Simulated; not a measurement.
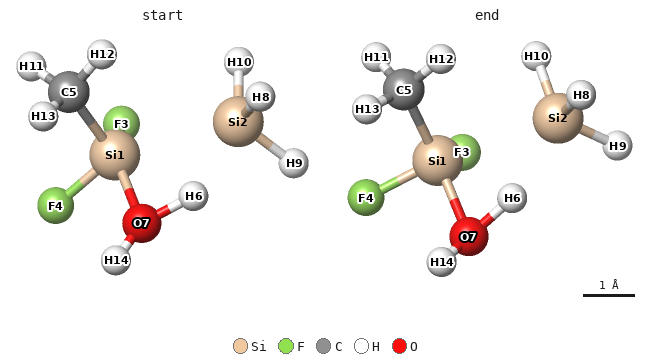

The structure of CH$_{8}$F$_{2}$OSi$_{2}$ before (left) and after (right) a constrained relaxation, at one scale.

The picture is a ball-and-stick view, seen face on.

The reaction that was planned forms Si1–O7, Si2–H6 and breaks Si1–Si2, H6–O7 (atoms numbered from 1 in input order).

These are results of RKS PBE0-D4/def2-SVP, not measurements.

Input file:
```yaml
crystal:
  periodic: [false, false, false]
  atoms:
    - {symbol: Si, position_ang: [-0.807800, -0.042700, -0.398700]}
    - {symbol: Si, position_ang: [1.092000, -1.415900, 0.695600]}
    - {symbol: F, position_ang: [-0.966900, -1.239700, -1.504200]}
    - {symbol: F, position_ang: [-2.367500, 0.386100, -0.613200]}
    - {symbol: C, position_ang: [0.154200, 1.379300, -1.195800]}
    - {symbol: H, position_ang: [-0.077500, -0.198900, 1.630500]}
    - {symbol: O, position_ang: [-1.054000, 0.394900, 1.370200]}
    - {symbol: H, position_ang: [2.276700, -0.740200, 1.267600]}
    - {symbol: H, position_ang: [0.796600, -2.543700, 1.596900]}
    - {symbol: H, position_ang: [1.604000, -2.033900, -0.525700]}
    - {symbol: H, position_ang: [-0.106400, 1.455100, -2.245700]}
    - {symbol: H, position_ang: [1.227800, 1.242100, -1.132000]}
    - {symbol: H, position_ang: [-0.089100, 2.327900, -0.728900]}
    - {symbol: H, position_ang: [-1.682100, 1.029800, 1.783400]}
basis:
  gaussian: {orbitals: def2-SVP}
hamiltonian: {xc: pbe0, dispersion: d4}
relax: {f_tol: 0.04, max_steps: 150, escape_saddle: false, constraints: [{distance: [0, 6]}, {distance: [1, 5]}, {distance: [0, 1]}, {distance: [5, 6]}]}
```

Run as
```bash
dft run in.yaml --threads 4 --pin off --events-out ev --progress --plain --max-ram 41984MiB --backend cpu
```

### What changed between the two?

The atom that moves furthest after the best rigid fit is F3 (0.65 Å). By element the largest moves are F 0.65 Å, H 0.60 Å, O 0.35 Å, C 0.21 Å, Si 0.15 Å. Some distances before and after: Si2–H10 1.461 → 1.498 Å, Si1–C5 1.893 → 1.863 Å, Si2–H8 1.479 → 1.505 Å, Si2–H9 1.474 → 1.498 Å. Bond angles that change, for instance: F3–Si1–O7 144.2° → 113.9°, F3–Si1–C5 108.3° → 122.9°, C5–Si1–O7 107.1° → 120.8°. After 11 geometry steps the energy has fallen by 0.375 eV. Largest force component left free by the constraints: 0.81 eV/Å at the start, 0.035 eV/Å at the end.

Timing: the PBE0-D4/def2-SVP run behind this (14 atoms in its input) needed 28 s (wall time) on 4 threads of AMD EPYC 7R13. The host was shared, so the time is rough. The program was a development build.
